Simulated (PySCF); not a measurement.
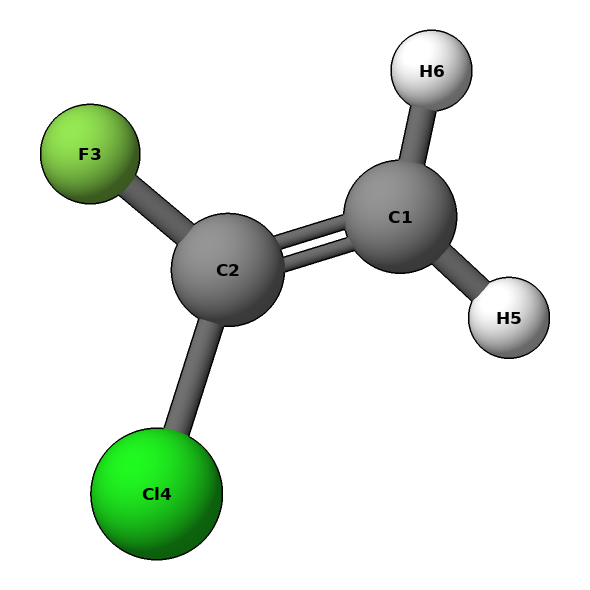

The questions are on isotropic NMR shieldings of the C atoms. The computed structure is the end point of a PBE0-D3(BJ)/def2-SVP optimisation. No frequency run is at hand to confirm it as a minimum. Level of theory: GIAO WP04/pcSseg-2 NMR shielding, non-relativistic, gas phase (PySCF 2.14.0).

Give the isotropic NMR shieldings of the C atoms atom by atom.

```tsv
atom	σ (ppm)
C1	72.6
C2	−1.0
```

Timing: the WP04/pcSseg-2 NMR shielding run behind this (6 atoms in its input) took 8 s of wall time on one thread of Arm Neoverse V1, with a peak memory of 0.71 GiB. The host was shared with other jobs.
